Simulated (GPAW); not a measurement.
# Y L₃ ELNES/XANES of YSe (Fm-3m) from DFT

What does one-electron theory with a core hole give for the Y L₃ edge of YSe (Fm-3m)?

Program: GPAW 26.7.0. Level of theory: X-ray absorption from dipole matrix elements to empty bands, plane-wave PAW LDA. Results are calculated unless marked as measured.

## Step 1: The starting structure

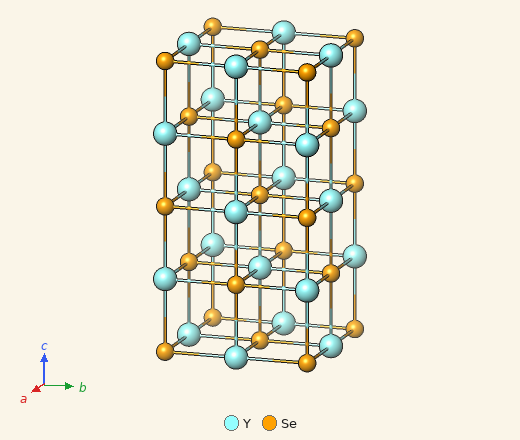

The cell as given, slightly off an axis (yttrium teal, selenium orange). 1×1×2 cells are drawn. This picture shows the conventional cell, with its axes. Some periodic images of atoms are drawn too.

Coordinates:

```xyz
2
Lattice="0.0000 2.8515 2.8515 2.8515 0.0000 2.8515 2.8515 2.8515 0.0000" Properties=species:S:1:pos:R:3 pbc="T T T"
Y     2.8515    2.8515    2.8515
Se    0.0000    0.0000    0.0000
```

## Step 2: Ground state of the crystal

The ground state comes first: it tells whether the system has a gap, which decides how the excited electron is treated.

scf.py

```python
import numpy as np
from ase import Atoms
from ase.parallel import parprint, paropen
from gpaw import GPAW, PW, FermiDirac, Mixer, MixerDif, setup_paths
from gpaw.test import gen
setup_paths.insert(0, '.')
gen('Y', name='nch2p', xcname='LDA', corehole=(2, 1, 0), write_xml=True)
from gpaw.mpi import world
world.barrier()

atoms = Atoms('YSe',
    cell=[[0, 2.8515, 2.8515],
     [2.8515, 0, 2.8515],
     [2.8515, 2.8515, 0]],
    scaled_positions=[[0.5, 0.5, 0.5],
     [0, 0, 0]],
    pbc=True)
atoms.calc = calc = GPAW(legacy_gpaw=True, mode=PW(430, force_complex_dtype=True), xc='LDA', setups={0: 'nch2p'},
    kpts={'size': (8, 8, 8), 'gamma': True}, occupations=FermiDirac(0.05),
    charge=0, mixer=Mixer(0.1, 5, 50), maxiter=150,
    convergence={'density': 0.0001, 'eigenstates': 1e-6}, txt='scf.txt')
energy = atoms.get_potential_energy() + calc.get_reference_energy()
ef = calc.get_fermi_level()
out = dict(energy=energy, fermi=ef, forces=atoms.get_forces().tolist())
parprint(f'all-electron energy {energy:.4f} eV, Fermi level {ef:.4f} eV')
ev = np.array([[calc.get_eigenvalues(k, s) for k in range(len(calc.get_ibz_k_points()))] for s in range(calc.get_number_of_spins())])
out['homo'], out['lumo'], out['counts'] = ev[ev < ef].max(), ev[ev > ef].min(), sorted(set((ev < ef).sum((0, 2)).tolist()))
out['filled'] = (ev[:, 0] < ef).sum(1).tolist()
import json
with paropen('out.json', 'w') as f:
    json.dump(out, f)
```

Started as:

```
$ OMP_NUM_THREADS=1 mpirun -n 4 gpaw python scf.py
```

Numbers of over 12 decimals in the logs are rounded to 6 here.

Log:

```text
Input parameters:
  convergence: {density: 0.0001,
                eigenstates: 1e-06}
  kpts: {gamma: True,
         size: (8, 8, 8)}
  maxiter: 150
  mixer: {backend: pulay,
          beta: 0.1,
          method: separate,
          nmaxold: 5,
          weight: 50}
  mode: {ecut: 430.0,
         force_complex_dtype: True,
         name: pw}
  occupations: {fixmagmom: False,
                name: fermi-dirac,
                width: 0.05}
  setups: {0: nch2p}

Initialize ...

[... PAW data sets ...]

Reference energy: -158005.060064  # eV

Spin-paired calculation

[... convergence settings ...]
Symmetries present (total): 48
  [... symmetry matrices ...]

512 k-points: 8 x 8 x 8 Monkhorst-Pack grid + [1/16,1/16,1/16]
29 k-points in the irreducible part of the Brillouin zone
       k-points in crystal coordinates                weights
   0:     0.00000000    0.00000000    0.00000000          1/512
   1:     0.12500000    0.12500000    0.00000000          6/512
   2:     0.12500000    0.12500000    0.12500000          8/512
   3:     0.25000000    0.12500000    0.12500000         12/512
   4:     0.25000000    0.25000000    0.00000000          6/512
   5:     0.25000000    0.25000000    0.12500000         24/512
   6:     0.25000000    0.25000000    0.25000000          8/512
   7:     0.37500000    0.25000000   -0.37500000         24/512
   8:     0.37500000    0.25000000    0.12500000         24/512
   9:     0.37500000    0.25000000    0.25000000         24/512
          ...
  28:     0.50000000    0.50000000    0.50000000          4/512

Wave functions: Plane wave expansion
  Cutoff energy: 430.000 eV
  Number of coefficients (min, max): 923, 960
  Pulay-stress correction: 0.000000 eV/Ang^3 (de/decut=0.000000)
  Using FFTW library
  Wavefunction extrapolation:
    Improved wavefunction reuse through dual PAW basis

Occupation numbers: Fermi-Dirac:
  width: 0.0500  # eV

Eigensolver
   Davidson(niter=2)

Densities:
  Coarse grid: 20*20*20 grid
  Fine grid: 40*40*40 grid
  Total Charge: 0.000000

Density mixing:
  Method: separate
  Backend: pulay
  Linear mixing parameter: 0.1
  old densities: 5
  Width of damping distribution: 1.1
  Damping of long wavelength oscillations: 50

[... Hamiltonian set-up ...]
Number of atoms: 2
Number of atomic orbitals: 17
Number of bands in calculation: 15
Number of valence electrons: 17
Bands to converge: occupied

... initialized

Initializing position-dependent things.

Density initialized from atomic densities
Creating initial wave functions:
  15 bands from LCAO basis set

                Y

       Se

Atomic positions and initial magnetic moments

Positions:
   0 Y      2.851500    2.851500    2.851500    ( 0.0000,  0.0000,  0.0000)
   1 Se     0.000000    0.000000    0.000000    ( 0.0000,  0.0000,  0.0000)

Unit cell:
           periodic     x           y           z      points  spacing
  1. axis:    yes    0.000000    2.851500    2.851500    20     0.1646
  2. axis:    yes    2.851500    0.000000    2.851500    20     0.1646
  3. axis:    yes    2.851500    2.851500    0.000000    20     0.1646

  Lengths:   4.032630   4.032630   4.032630
  Angles:   60.000000  60.000000  60.000000

Effective grid spacing dv^(1/3) = 0.1796

iter:   1   -13.285934
iter:   2   -13.261839   -1.72  -1.37
iter:   3   -13.205719   -2.03  -1.43
iter:   4   -13.205145   -3.53  -1.75
iter:   5   -13.205533c  -3.22  -1.76
iter:   6   -13.205025c  -3.79  -2.51
iter:   7   -13.204833c  -4.55  -3.10
iter:   8   -13.204776c  -4.97  -3.05
iter:   9   -13.204779c  -5.78  -3.69
iter:  10   -13.204783c  -6.45c -3.66
iter:  11   -13.204779c  -6.92c -4.06c

Converged after 11 iterations.

Dipole moment: (-0.000000, -0.000000, -0.000000) |e|*Ang

Energy contributions relative to reference atoms: (reference = -158005.060064)

Kinetic:        +11.692929
Potential:      -10.416107
External:        +0.000000
XC:             -14.237220
Entropy (-ST):   -0.011854
Local:           -0.238455
SIC:             +0.000000
--------------------------
Free energy:    -13.210707
Extrapolated:   -13.204779

Showing only first 2 kpts
 Kpt  Band  Eigenvalues  Occupancy
  0     6      6.30697    2.00000
  0     7      6.30697    2.00000
  0     8      9.04417    1.97761
  0     9      9.04417    1.97761

  1     6      5.99378    2.00000
  1     7      5.99378    2.00000
  1     8      8.63801    1.99999
  1     9      9.82653    0.00003

Fermi level: 9.26821

No gap
No difference between direct/indirect transitions

Forces in eV/Ang:
  0 Y     0.00000   -0.00000   -0.00000
  1 Se    0.00000    0.00000   -0.00000
Scalar-relativistic atomic LDA calculation for Y (Yttrium, Z=39)
Core hole in 2p state (2p occupation: 6.0)
750 radial gridpoints.
|------------------------------------------------|
|------------------------------------------------|
[... the atom generator's iteration count ...]

Energy contributions:
-------------------------
Kinetic:    +3468.645094
XC:          -105.479064
Potential:  -6743.658531
-------------------------
Total:      -3380.492502

state      eigenvalue         ekin         rmax
-----------------------------------------------
1s^2.0 :  -618.543443   785.386613        0.025
2s^2.0 :   -84.799187   156.853497        0.141
2p^6.0 :   -75.594584   151.889632        0.113
3s^2.0 :   -13.512336    39.809453        0.422
3p^6.0 :   -10.520490    36.681922        0.416
3d^10.0:    -5.564517    31.548104        0.361
4s^2.0 :    -1.763072     8.054635        1.128
4p^6.0 :    -1.027192     6.241997        1.244
4d^1.0 :    -0.097195     2.169838        1.804
5s^2.0 :    -0.155371     0.952255        3.320
5p^0.0 :    -0.054980     0.500247        4.410
-----------------------------------------------
(units: Bohr and Hartree)

Generating PAW setup
Kinetic energy of the core from tauc = 3468.026130082191
Cutoffs:
rc(s)=2.510
rc(p)=2.490
rc(d)=2.430
rc(vbar)=2.450
rc(comp)=2.410
rc(nct)=2.510

Kinetic energy of the core states: 3411.009492
Charge: 0.0
Core electrons: 28.0
Valence electrons: 11.0
Pseudo-core charge: 0.003786
Shape function alpha=1.722
Pseudo-electron charge 7.472037
state    eigenvalue         norm
--------------------------------
4s(2) :    -1.763072     0.685202
5s(2) :    -0.155371     0.971849
4p(6) :    -1.027192     0.548140
5p(0) :    -0.054980     0.976393
4d(1) :    -0.097195     0.865310
*d    :     0.902805
--------------------------------

Diagonalizing with gridspacing h=0.050

state   all-electron     PAW
-------------------------------
4s:      -1.763072    -1.763529
4p:      -1.027192    -1.027856
4d:      -0.097195    -0.097523
*f:                    0.059866
-------------------------------
all-electron energy -158018.2648 eV, Fermi level 9.2682 eV
```

It took 8.8 s on 4 MPI ranks of Intel Xeon 6975P-C (Granite Rapids), shared host; peak memory 0.14 GiB.

The mesh shows no gap, so the system is treated as a metal and the core electron is put at the Fermi level (neutral cell).

## Step 3: Spectrum without a core hole, Y atom 1

This cheap baseline ignores the attraction of the hole: it shows the absorber's empty states as they are in the ground state. The data set with a hole of occupation 0 only carries the core orbital.

The absorber has 6 Se at 2.85 Å (octahedral, site symmetry m-3m).

xas.py

```python
import numpy as np
from ase import Atoms
from ase.parallel import parprint, paropen
from gpaw import GPAW, PW, FermiDirac, Mixer, MixerDif, setup_paths
from gpaw.test import gen
setup_paths.insert(0, '.')
gen('Y', name='nch2p', xcname='LDA', corehole=(2, 1, 0), write_xml=True)
from gpaw.mpi import world
world.barrier()

atoms = Atoms('YSe',
    cell=[[0, 2.8515, 2.8515],
     [2.8515, 0, 2.8515],
     [2.8515, 2.8515, 0]],
    scaled_positions=[[0.5, 0.5, 0.5],
     [0, 0, 0]],
    pbc=True)
atoms.calc = calc = GPAW(legacy_gpaw=True, mode=PW(430, force_complex_dtype=True), xc='LDA', setups={0: 'nch2p'},
    kpts={'size': (10, 10, 10), 'gamma': True}, occupations=FermiDirac(0.1),
    charge=0, mixer=Mixer(0.1, 5, 50), maxiter=150,
    convergence={'density': 0.0001, 'eigenstates': 1e-6}, txt='scf.txt')
energy = atoms.get_potential_energy() + calc.get_reference_energy()
ef = calc.get_fermi_level()
out = dict(energy=energy, fermi=ef, forces=atoms.get_forces().tolist())
parprint(f'all-electron energy {energy:.4f} eV, Fermi level {ef:.4f} eV')
ev = np.array([[calc.get_eigenvalues(k, s) for k in range(len(calc.get_ibz_k_points()))] for s in range(calc.get_number_of_spins())])
out['homo'], out['lumo'], out['counts'] = ev[ev < ef].max(), ev[ev > ef].min(), sorted(set((ev < ef).sum((0, 2)).tolist()))
out['filled'] = (ev[:, 0] < ef).sum(1).tolist()

from ase.units import Ha
from gpaw.xas import dipole_matrix_elements
nb = int(calc.get_number_of_electrons() / 2) + 36
top = nb
nscf = calc.fixed_density(kpts={'size': (8, 8, 8), 'gamma': True},
    convergence={'eigenstates': 1.0}, txt='nscf.txt')
nscf.diagonalize_full_hamiltonian(nbands=nb)
cell = atoms.cell.array
ops = [cell.T @ U.T @ np.linalg.inv(cell.T) for U in nscf.wfs.kd.symmetry.op_scc]
E = np.arange(-25, 34, 0.1)
fwhm = np.interp(E, [4, 25], [1.5, 3.5])
Y, X, zero, highest = 0, 0, 1e9, 1e9
for spin in range(nscf.get_number_of_spins()):
    wfs = nscf.wfs
    mine = wfs.bd.get_slice()  # this rank's bands
    A = dipole_matrix_elements(wfs.setups[0])
    eps = np.zeros((wfs.kd.nibzkpts, nb))
    d = np.zeros((3, A.shape[1], wfs.kd.nibzkpts, nb), complex)
    for kpt in wfs.kpt_u:
        if kpt.s == spin and 0 in kpt.P_ani:
            eps[kpt.k, mine] = kpt.eps_n * Ha
            d[:, :, kpt.k, mine] = (kpt.weight * wfs.nspins / 2) ** 0.5 * np.inner(A, kpt.P_ani[0])
    world.sum(eps)
    world.sum(d)
    T = np.einsum('amkn,bmkn->abkn', d, d.conj()).real
    T = sum(np.einsum('ai,ijkn,bj->abkn', R, T, R) for R in ops) / len(ops)
    empty = eps > ef
    zero, highest = min(zero, eps[empty].min()), min(highest, eps[:, top - 1].min())
    lines = [(eps, T, empty)] if spin == 0 else lines + [(eps, T, empty)]
for eps, T, empty in lines:
    f = np.einsum('aakn->akn', T).reshape(3, -1)
    x = eps.ravel() - zero
    w = np.interp(x, E, fwhm) / 2.35482
    g = np.exp(-0.5 * ((E[:, None] - x) / w) ** 2) / (w * (2 * np.pi) ** 0.5)
    Y = Y + (f * empty.ravel()) @ g.T
    X = X + (f * ~empty.ravel()) @ g.T
out.update(E=E.round(2).tolist(), xas=Y.tolist(), xes=X.tolist(), zero=zero, valid=highest - zero, nk=len(eps), nb=nb)
for i in range(0, len(E), 10):
    parprint(f'{E[i]:7.2f}', *(f'{v:10.3e}' for v in Y[:, i]))
import json
with paropen('out.json', 'w') as f:
    json.dump(out, f)
```

Started as:

```
$ OMP_NUM_THREADS=1 mpirun -n 4 gpaw python xas.py
```

Log:

```text
Input parameters:
  convergence: {density: 0.0001,
                eigenstates: 1e-06}
  kpts: {gamma: True,
         size: (10, 10, 10)}
  maxiter: 150
  mixer: {backend: pulay,
          beta: 0.1,
          method: separate,
          nmaxold: 5,
          weight: 50}
  mode: {ecut: 430.0,
         force_complex_dtype: True,
         name: pw}
  occupations: {fixmagmom: False,
                name: fermi-dirac,
[...]
*d    :     0.902805
--------------------------------

Diagonalizing with gridspacing h=0.050

state   all-electron     PAW
-------------------------------
4s:      -1.763072    -1.763529
4p:      -1.027192    -1.027856
4d:      -0.097195    -0.097523
*f:                    0.059866
-------------------------------
all-electron energy -158018.2716 eV, Fermi level 9.3045 eV
[...]
32.00  1.126e-05  1.126e-05  1.126e-05
  33.00  1.107e-05  1.107e-05  1.107e-05
[key lines of the parts left out:]
Converged after 11 iterations.
Dipole moment: (-0.000000, -0.000000, -0.000000) |e|*Ang
Free energy:    -13.228755
Fermi level: 9.30445
```

The job ended after 14 s (4 MPI ranks; peak memory 0.27 GiB; 53 s of CPU time).

The Y L₃ spectrum, Y atom 1, no core hole (energy from the lowest empty level; intensity scaled to a mean of 1 over the first 20 eV):

```tsv
E (eV)	intensity
-2.0	0.00
-0.5	0.19
1.0	1.48
2.5	3.26
4.0	1.33
5.5	0.78
7.0	1.07
8.5	0.85
10.0	0.60
11.5	0.67
13.0	0.49
14.5	0.62
16.0	0.79
17.5	0.66
19.0	0.52
20.5	0.51
22.0	0.52
23.5	0.57
25.0	0.68
26.5	0.76
28.0	0.72
29.5	0.65
31.0	0.57
```

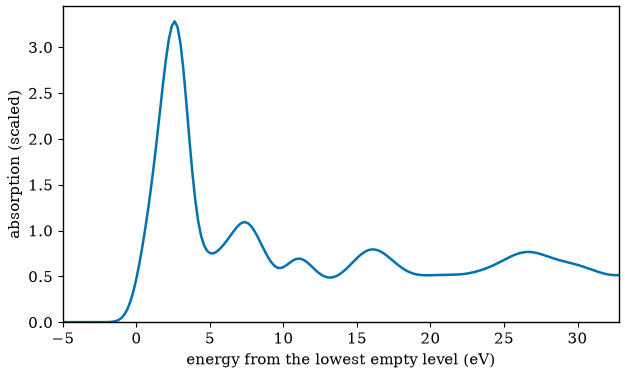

The Y L₃ edge, Y atom 1, no core hole: main maxima at 2.6, 7.4 and 16.0 eV.

Main maxima below 30 eV (height): 2.6 eV (3.28), 7.4 eV (1.09), 11.0 eV (0.69), 16.0 eV (0.79) and 26.6 eV (0.77). At an L edge the dipole rule selects empty d (and weakly s) states on the absorber, and the strong line at the onset measures the empty part of its d band.

The same matrix elements for filled bands give the Y L₃ emission of Y atom 1 (ground-state approximation; energy from the lowest empty level, largest value 1):

```tsv
E (eV)	emission
-24.0	0.00
-22.5	0.00
-21.0	0.00
-19.5	0.00
-18.0	0.00
-16.5	0.00
-15.0	0.03
-13.5	0.01
-12.0	0.00
-10.5	0.00
-9.0	0.00
-7.5	0.04
-6.0	0.39
-4.5	0.87
-3.0	0.11
-1.5	0.57
0.0	0.79
1.5	0.02
3.0	0.00
```

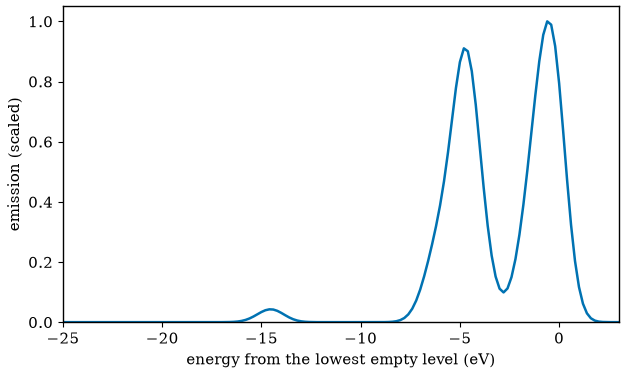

X-ray emission from the filled bands.

Emission maxima: -4.8 eV (0.91) and -0.6 eV (1.00).

## Step 4: Supercell without a hole, the energy reference

The photon energy needs a difference of total energies, so the cell and mesh of the coming hole run are first run without a hole.

scf.py, as its differences from that of step 2:

```diff
@@ -10,11 +10,17 @@
 
-atoms = Atoms('YSe',
-    cell=[[0, 2.8515, 2.8515],
-     [2.8515, 0, 2.8515],
-     [2.8515, 2.8515, 0]],
+atoms = Atoms('Y4Se4',
+    cell=[[0, -5.703, 0],
+     [-5.703, 0, 0],
+     [0, 0, -5.703]],
     scaled_positions=[[0.5, 0.5, 0.5],
-     [0, 0, 0]],
+     [0, 0.5, 0],
+     [0.5, 0, 0],
+     [0, 0, 0.5],
+     [0, 0, 0],
+     [0.5, 0, 0.5],
+     [0, 0.5, 0.5],
+     [0.5, 0.5, 0]],
     pbc=True)
 atoms.calc = calc = GPAW(legacy_gpaw=True, mode=PW(430, force_complex_dtype=True), xc='LDA', setups={0: 'nch2p'},
-    kpts={'size': (8, 8, 8), 'gamma': True}, occupations=FermiDirac(0.05),
+    kpts={'size': (5, 5, 5), 'gamma': True}, occupations=FermiDirac(0.1),
     charge=0, mixer=Mixer(0.1, 5, 50), maxiter=150,
```

Started as:

```
$ OMP_NUM_THREADS=1 mpirun -n 4 gpaw python scf.py
```

Log:

```text
Input parameters:
  convergence: {density: 0.0001,
                eigenstates: 1e-06}
  kpts: {gamma: True,
         size: (5, 5, 5)}
  maxiter: 150
  mixer: {backend: pulay,
          beta: 0.1,
          method: separate,
          nmaxold: 5,
          weight: 50}
  mode: {ecut: 430.0,
         force_complex_dtype: True,
         name: pw}
  occupations: {fixmagmom: False,
                name: fermi-dirac,
[...]
5s(2) :    -0.155371     0.971849
4p(6) :    -1.027192     0.548140
5p(0) :    -0.054980     0.976393
4d(1) :    -0.097195     0.865310
*d    :     0.902805
--------------------------------

Diagonalizing with gridspacing h=0.050

state   all-electron     PAW
-------------------------------
4s:      -1.763072    -1.763529
4p:      -1.027192    -1.027856
4d:      -0.097195    -0.097523
*f:                    0.059866
-------------------------------
all-electron energy -632073.0326 eV, Fermi level 9.3749 eV
[key lines of the parts left out:]
Converged after 14 iterations.
Dipole moment: (0.000000, 0.000000, 0.000000) |e|*Ang
Free energy:    -52.872961
Fermi level: 9.37494
```

Elapsed: 12 s, on 4 MPI ranks; peak memory 0.2 GiB.

Reference energy: -632073.033 eV with the cores included.

[end of part 1 of 3]

[Banner, clock and machine lines of the logs are left out without a mark of their own.]

[Logs are printed without paths, hosts, clocks, repeated set-up lines and the standing remarks that a program may print on its own settings, such as how far it seeks lower states.]

[Hosts, paths, dates, database ids (printed as entryN), source tags and the programs' standing remarks are cut or masked in the printed files.]

[Lists of maxima count a maximum above −3 eV only where it reaches 4 % of the highest in the window and stands out from its surroundings by 2 % of it (1.5 % where it reaches 55 %); shoulders and weaker maxima are passed over, and of the rest the first, up to two pre-edge ones and the few strongest are named.]
